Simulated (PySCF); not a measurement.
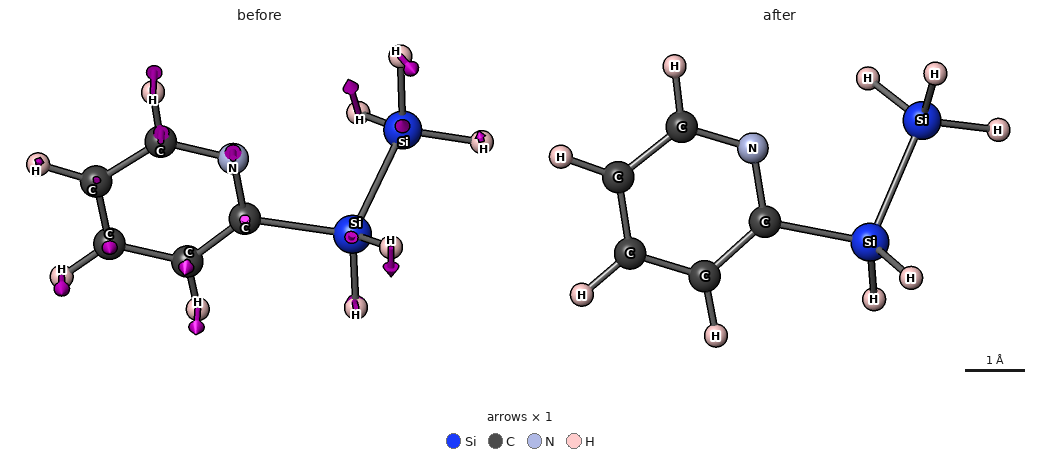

The structure of C₅H₉NSi₂ before (left) and after (right) a relaxation, at one scale. The purple arrows give the displacements, at their true length.

A ball-and-stick model, seen at a tilt.

The start comes from GFN2-xTB. Its atoms were then displaced at random by about 0.01 Å.

Method: PBE0-D3(BJ)/def2-SVP geometry optimisation, gas phase in PySCF 2.14.0, density-fitted response routines. 

**What changed between the two?**

The atom that moves furthest after the best rigid fit is an H atom (1.04 Å). By element the largest moves are H 1.04 Å, N 0.63 Å, C 0.63 Å, Si 0.38 Å. Among the contacts that change: H–Si 1.433 → 1.499 Å, C–C 1.356 → 1.401 Å, C–H 1.055 → 1.093 Å, Si–Si 2.309 → 2.341 Å. Bond angles that change, for instance: Si–Si–C 110.5° → 104.8°, C–Si–H 104.9° → 110.5°, H–Si–H 104.6° → 109.9°. Among other motions, torsion angles change about C–Si by about 40°. After 21 geometry steps the energy has fallen by 24.9 kJ/mol. The run took 5.4 min on 1 thread of Intel(R) Xeon(R) Platinum 8488C, with other jobs on the host.
